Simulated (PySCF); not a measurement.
# triplet C3H5Cl: levels of theory compared

Wanted: a comparison of 6 runs (UHF/STO-3G, UHF/3-21G, UB3LYP/6-31G*, U-wB97M-V/def2-SVP, UB2PLYP/def2-SVP, RPA@PBE/def2-SVP) of triplet C3H5Cl. 

The results are computed with PySCF 2.14.0.

### 1 Starting point

The species is C3H5Cl (9 atoms), typed as a triplet with charge 0. SMILES of the parent species: `C=CCCl`. The shape is that of a PBE0-D4/def2-TZVP optimisation. That shape belongs to the parent species and isn't relaxed for this state.

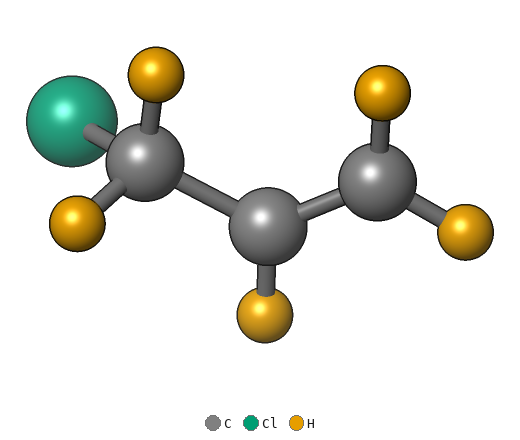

Viewed from a chosen angle; carbon grey, chlorine teal, hydrogen amber.

### 2 A single-point energy at UHF/STO-3G (run 1)

The input, start.xyz:

```xyz
9
C3H5Cl
C     -0.295350     1.315190    -0.447700
C      0.370210     0.171280    -0.388240
C      0.080190    -0.891510     0.604460
Cl    -0.392790    -2.419870    -0.209260
H     -0.044240     2.079040    -1.173800
H     -1.115830     1.528620     0.230150
H      1.180420    -0.031190    -1.083310
H     -0.740340    -0.613990     1.264520
H      0.957740    -1.137570     1.203200
```

The input, job.py:

```python
from pyscf import gto

mol = gto.Mole()
mol.atom = 'start.xyz'
mol.max_memory = 1860
mol.spin = 2
mol.verbose = 4
mol.basis = 'sto-3g'
mol.charge = 0
mol.build()

calc0 = mol.UHF()
calc0.conv_tol = 1e-10
calc0.kernel()
if not calc0.converged:
    calc0 = calc0.newton().run(calc0.mo_coeff, calc0.mo_occ)

e_final = calc0.e_tot
print(f'total energy: {e_final:.8f} hartree')
```

Started as:

```console
$ OMP_NUM_THREADS=1 python job.py
```

The log of the run:

```text
PySCF version 2.14.0

[... 44 lines left out ...]
WARN: HOMO 0.129167289921811 >= LUMO -0.225753983969954
[... 54 lines left out ...]
converged SCF energy = -569.52672479192  <S^2> = 2.0239489  2S+1 = 3.0159237
total energy: -569.52672479 hartree
```

Wall time 0.85 s (1 thread of Arm Neoverse V1, shared host); peak memory 0.12 GiB.

### 3 A single-point energy at UHF/3-21G (run 2)

The input, run.py:

```python
from pyscf import gto

molecule = gto.M(
    atom='''
C   -0.295350   1.315190  -0.447700
C    0.370210   0.171280  -0.388240
C    0.080190  -0.891510   0.604460
Cl  -0.392790  -2.419870  -0.209260
H   -0.044240   2.079040  -1.173800
H   -1.115830   1.528620   0.230150
H    1.180420  -0.031190  -1.083310
H   -0.740340  -0.613990   1.264520
H    0.957740  -1.137570   1.203200
''',
    max_memory=1860,
    spin=2,
    basis='3-21g',
    verbose=4,
)

hf = molecule.UHF()
hf.conv_tol = 1e-10
hf.kernel()
if not hf.converged:
    hf = hf.newton().run(hf.mo_coeff, hf.mo_occ)

e_tot = hf.e_tot
print('Final energy', e_tot)
```

Started as:

```console
$ OMP_NUM_THREADS=1 python run.py
```

The log of the run:

```text
PySCF version 2.14.0

[... 44 lines left out ...]
WARN: HOMO 0.0403048619986568 >= LUMO -0.273425281320751
[... 58 lines left out ...]
converged SCF energy = -573.006720120428  <S^2> = 2.0231237  2S+1 = 3.0153764
Final energy -573.0067201204282
```

Run time: 0.97 s. Hardware: 1 thread of Arm Neoverse V1, shared host; peak memory 0.12 GiB.

Runs 3 to 4 aren't shown in full; the table further down has their settings and results.

### 4 A single-point energy at UB2PLYP/def2-SVP (run 5)

start.xyz, as its differences from that of step 2:

```diff
@@ -1,3 +1,3 @@
 9
-C3H5Cl
+
 C     -0.295350     1.315190    -0.447700
```

The input, input.py:

```python
from pyscf import gto, dft, mp

molecule = gto.M(
    atom='start.xyz',
    verbose=3,
    spin=2,
    basis='def2-svp',
    max_memory=1860,
)

calc0 = dft.UKS(molecule, xc='0.53*HF + 0.47*B88, 0.73*LYP')
calc0.grids.level = 5
calc0.conv_tol = 1e-10
calc0.kernel()
if not calc0.converged:
    calc0 = calc0.newton().run(calc0.mo_coeff, calc0.mo_occ)

pt = mp.MP2(calc0, frozen=8).run()
etot = calc0.e_tot + 0.27 * pt.e_corr
print('PT2 part  %.8f' % (0.27 * pt.e_corr))
print('E = %.10f Eh' % etot)
```

Started as:

```console
$ OMP_NUM_THREADS=1 python input.py
```

The log of the run:

```text
WARN: HOMO -0.039523948091551 >= LUMO -0.302232749296202

converged SCF energy = -576.650099273445  <S^2> = 2.0110919  2S+1 = 3.0073855
E(UMP2) = -577.25658365209  E_corr = -0.606484378645063
E(SCS-UMP2) = -577.250046462045  E_corr = -0.599947188600094
PT2 part  -0.16375078
E = -576.8138500557 Eh
```

Wall time 41 s (1 thread of Arm Neoverse V1, shared host); peak memory 0.45 GiB.

### 5 The energy at RPA@PBE/def2-SVP (run 6)

The input, calc.py:

```python
from pyscf import gto, dft
from pyscf.gw.urpa import URPA

mol = gto.Mole()
mol.atom = '''
C     -0.295350     1.315190    -0.447700
C      0.370210     0.171280    -0.388240
C      0.080190    -0.891510     0.604460
Cl    -0.392790    -2.419870    -0.209260
H     -0.044240     2.079040    -1.173800
H     -1.115830     1.528620     0.230150
H      1.180420    -0.031190    -1.083310
H     -0.740340    -0.613990     1.264520
H      0.957740    -1.137570     1.203200
'''
mol.basis = 'def2-svp'
mol.spin = 2
mol.verbose = 3
mol.max_memory = 1860
mol.build()

mf = dft.UKS(mol, xc='pbe')
mf.conv_tol = 1e-10
mf.grids.level = 5
mf.kernel()
if not mf.converged:
    mf = mf.newton().run(mf.mo_coeff, mf.mo_occ)

rpa = URPA(mf, frozen=8)
rpa.kernel()
e_exx = mf.to_hf().energy_tot(mf.make_rdm1())
e_final = e_exx + rpa.e_corr
print(f'total energy: {e_final:.8f} hartree')
```

Started as:

```console
$ OMP_NUM_THREADS=1 python calc.py
```

The log of the run:

```text
WARN: HOMO -0.10939781048707 >= LUMO -0.313999561352833

WARN: HOMO -0.0105344882930316 >= LUMO -0.0903249570352891

WARN: HOMO -0.0565533160026273 >= LUMO -0.20621041280527

WARN: HOMO -0.0742799646227486 >= LUMO -0.213038973715913

WARN: HOMO -0.0795912097227238 >= LUMO -0.206723594100145

WARN: HOMO -0.0829533046819608 >= LUMO -0.204996478051769

WARN: HOMO -0.0834432264133649 >= LUMO -0.204489670958193

WARN: HOMO -0.0837156860445756 >= LUMO -0.204269100866906

WARN: HOMO -0.0837445902950651 >= LUMO -0.204257450447382

WARN: HOMO -0.0837610691406576 >= LUMO -0.204264999493645

WARN: HOMO -0.0837511453392157 >= LUMO -0.204252445237713

WARN: HOMO -0.0837564711824887 >= LUMO -0.204254805461421

WARN: HOMO -0.0837553254311958 >= LUMO -0.204254446669224

WARN: HOMO -0.0837561513871399 >= LUMO -0.204255037923696

converged SCF energy = -576.750913215147  <S^2> = 2.0056504  2S+1 = 3.0037646
E(URPA) = -576.170293620742  E_corr = -0.859653748451942  E_hf = -575.31063987229
total energy: -576.44947934 hartree
```

Wall time 41 s (1 thread of Arm Neoverse V1, shared host); peak memory 0.45 GiB.

### 6 Overview of the runs

```csv
run,level,integration grid,nlc grid,frozen core orbitals,energy (Eh),dipole moment (D) of the reference,HOMO energy (eV),LUMO energy (eV),wall time
1,UHF/STO-3G,–,–,–,-569.526725,2.50,-5.68,4.13,0.85 s
2,UHF/3-21G,–,–,–,-573.006720,2.70,-6.87,0.89,0.97 s
3,UB3LYP/6-31G* (spherical functions),5,–,–,-577.332155,2.34,-3.12,–,31 s
4,U-wB97M-V/def2-SVP,5,1,–,-577.009964,1.90,-5.53,-2.22,3 min
5,UB2PLYP/def2-SVP,5,–,8,-576.813850,2.00,-4.65,-2.50,41 s
6,RPA@PBE/def2-SVP,5,–,8,-576.449479,1.68,-2.28,–,41 s
```

### 7 Results

| quantity | value |
| --- | --- |
| run 6: total energy | -576.44948 Eh |
| run 6: dipole moment (PBE Kohn–Sham density) | 1.68 D |
| run 6: HOMO energy (PBE Kohn–Sham orbitals) (highest over α and β) | -2.28 eV |
| run 6: RPA correlation energy (valence) | -859.7 mEh |
| run 6: ⟨S²⟩ | 2.006 |

Among the runs that give it from their own density at one geometry, the dipole moment runs from 1.90 D (U-wB97M-V/def2-SVP) to 2.70 D (UHF/3-21G). Basis or surroundings differ between these two runs. Totals of different functionals can't be ranked against each other. All runs together took 4.9 min, the longest 3 min.
